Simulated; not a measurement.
Mg2HO2: single-point calculation

Mg2HO2 (slab, 10 atoms in the cell), set up with DFT, PBE, dispersion d3bj, plane waves, norm-conserving potentials, spin-orbit coupling.

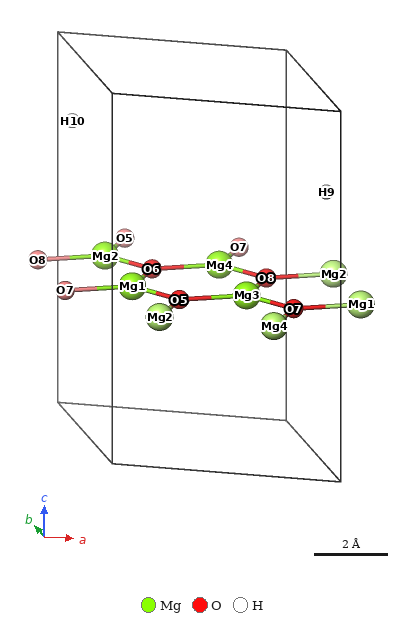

*The input geometry (ball-and-stick view of the cell of the calculation, with the vacuum cut short, seen slightly off an axis; neighbours outside the cell are drawn fainter; atoms are numbered from 1 in the order of the input). An atom can appear more than once, as a periodic image.*

**What the run reported**

```csv
quantity,value
outcome,refused by the program
hardware,"1 thread of Intel Xeon (Granite Rapids), 32 GiB of memory available, shared host"
```

**What went wrong**

The input was spoiled on purpose: spin-orbit coupling on scalar files (`magnetization` and `hamiltonian.pseudopotentials`). The program refused the input: “2 input errors — fix all and re-run 1. inconsistent input (magnetization.spin_orbit, magnetization.noncollinear): true requires noncollinear: true — spin–orbit coupling acts on 2-spinor wavefunctions; set both flags 2 …”

**Input**
```yaml
crystal:
  lattice:
    - [6.5890341947, 0.0, 0.0]
    - [-3.2945170974, 5.7062709991, 0.0]
    - [0.0, 0.0, 18.0]
  atoms:
    - { symbol: Mg, position: [0.1666666667, 0.3333333333, 0.2222222222] }
    - { symbol: Mg, position: [0.1666666667, 0.8333333333, 0.2222222222] }
    - { symbol: Mg, position: [0.6666666667, 0.3333333333, 0.2222222222] }
    - { symbol: Mg, position: [0.6666666667, 0.8333333333, 0.2222222222] }
    - { symbol: O, position: [0.3333333333, 0.1666666667, 0.2222222222] }
    - { symbol: O, position: [0.3333333333, 0.6666666667, 0.2222222222] }
    - { symbol: O, position: [0.8333333333, 0.1666666667, 0.2222222222] }
    - { symbol: O, position: [0.8333333333, 0.6666666667, 0.2222222222] }
    - { symbol: H, position: [0.9482586789, 1.0517413211, 0.4222222222] }
    - { symbol: H, position: [1.0517413211, 0.9482586789, 0.4222222222] }
basis:
  ecutwfc: 420
kpoints:
  mp_grid: { grid: [6, 6, 1] }
hamiltonian:
  xc: pbe
  pseudopotentials: { kind: nc }
  dispersion: d3bj
scf:
  occupations: { method: gaussian, width: 0.05 }
  max_iter: 75
output:
  forces: true
  eigenvalues: true
efield:
  axis: 3
  dipole_correction: true
  ramp_width: 0.04
magnetization:
  spin_polarized: true
  spin_orbit: true
```

Run as:
```bash
dft run input.yaml --threads 1 --pin off --max-ram 3072MiB --backend cpu --events-out ev --progress --plain --runs-dir out
```

**The program's output**
```
Error: 2 input errors — fix all and re-run
  1. inconsistent input (magnetization.spin_orbit, magnetization.noncollinear): true requires noncollinear: true — spin–orbit coupling acts on 2-spinor wavefunctions; set both flags
  2. inconsistent input (magnetization.spin_orbit, hamiltonian.pseudopotentials.kind): true requires a fully-relativistic hamiltonian.pseudopotentials.kind (nc_fr or paw_fr), or kind: all_electron without datasets and paw, which then solves Dirac's equation on LAPW. paw_fr resolves this project's PAW files (source: dft) by j as it reads them
```

Timing: the run behind this (10 atoms in its input) lasted 0.02 s of wall time on one thread of Intel Xeon 6975P-C (Granite Rapids). The machine was shared, so the time is rough. The program was a development build.
